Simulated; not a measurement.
# CH₆Si···H₂O: what the fields show

The calculation's input:

```
crystal:
  periodic: [false, false, false]
  atoms:
    - {symbol: Si, position_ang: [-1.060408, -0.402419, -0.029250]}
    - {symbol: O, position_ang: [1.386940, 1.480948, 1.316430]}
    - {symbol: H, position_ang: [-2.282957, -1.144381, -0.444115]}
    - {symbol: H, position_ang: [-0.742445, -0.811977, 1.368100]}
    - {symbol: H, position_ang: [-1.404813, 1.047740, -0.008367]}
    - {symbol: H, position_ang: [1.101665, 0.928970, 2.048827]}
    - {symbol: C, position_ang: [0.366614, -0.745532, -1.180255]}
    - {symbol: H, position_ang: [0.657467, 2.088292, 1.169717]}
    - {symbol: H, position_ang: [0.610900, -1.810072, -1.189399]}
    - {symbol: H, position_ang: [0.122550, -0.444756, -2.201517]}
    - {symbol: H, position_ang: [1.244387, -0.186812, -0.850171]}
basis:
  gaussian: {orbitals: def2-TZVPP}
hamiltonian: {xc: pbe0, dispersion: d4}
output: {orbitals: {seedname: orbitals}}
```

Launched as:

```sh
dft run in.yaml --threads 4 --pin off --events-out ev --progress --plain --max-ram 9574MiB
```

The product side of a reaction path; geometry: PBE0-D4/def2-TZVP.

Theory: RKS PBE0-D4/def2-TZVPP.

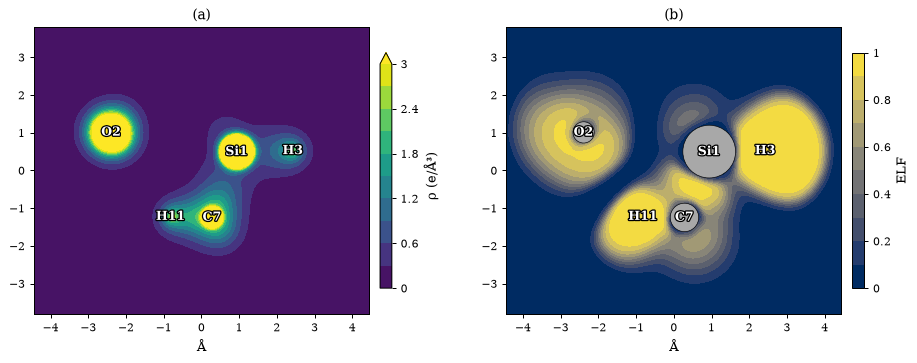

Figure 1. (a) total electron density; (b) electron localisation function on the plane of atoms Si1, C7 and H11. Grey discs cover the atomic cores in the ELF map.

### What do the fields say about this system?

- The section cuts through Si, O, H and C sites.
- Si1···O2 (3.37 Å): the density falls to about 0.04 e/Å³ on the way; the ELF dips to about 0 between them (a weak contact between the two molecules).
- C–Si (1.87 Å): ρ at the midpoint is about 0.97 e/Å³; the ELF peaks at about 0.95 between the atoms (a shared electron pair).
- C–H (1.09 Å): ρ at the midpoint is about 2 e/Å³; the ELF climbs to about 1 towards the hydrogen, as it does in any bond to H: a covalent bond by its length.
- Si–H (1.49 Å): ρ at the midpoint is about 0.8 e/Å³; the ELF climbs to about 1 towards the hydrogen.
- The ELF also peaks beside O2, away from the bonds: lone-pair regions.

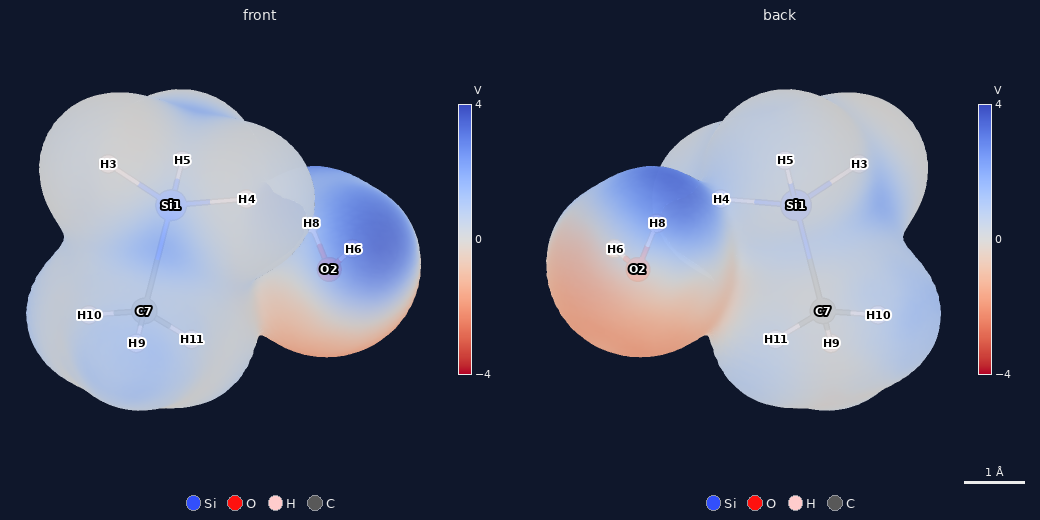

Figure 2. The molecular electrostatic potential painted on the density surface at 0.004 e/bohr³, seen from the front and from behind; the colour scale runs from red (negative) to blue (positive).

### Describe the electrostatic potential map.

The most negative region (about −1.7 V) lies over O2, the most positive (about +3.2 V) over H6 and H8. O2 is a likely acceptor of a hydrogen bond.

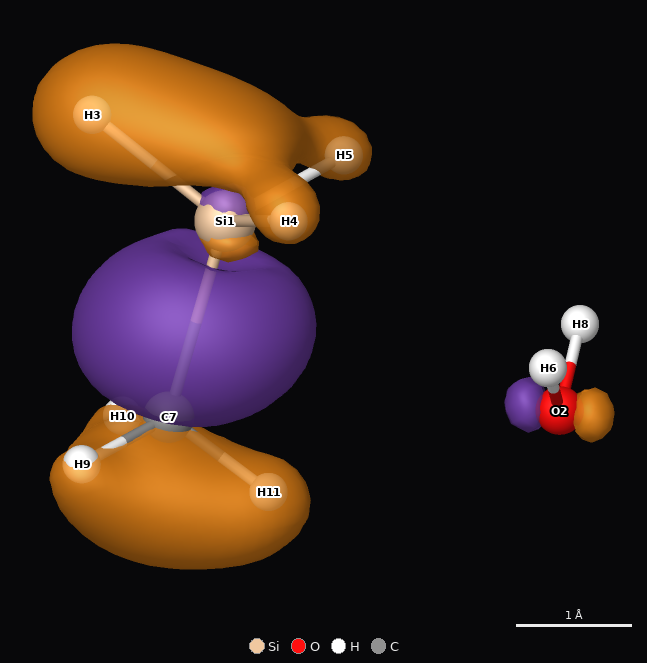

Figure 3. The HOMO−1 at ±0.15 Å⁻³ᐟ² (orange and purple are the two phases), seen at a tilt.

### Describe this orbital and give its energy.

By Hirshfeld shares it lies mainly on C7 (about 40 %), Si1 (about 30 %) and H3 (about 10 %). Its energy is −9.16 eV.

Time and hardware: a run of the PBE0-D4/def2-TZVPP calculation behind this (11 atoms in its input) needed 1.6 s on 4 threads of Arm Neoverse V1. The host was shared, and the program was a development build.
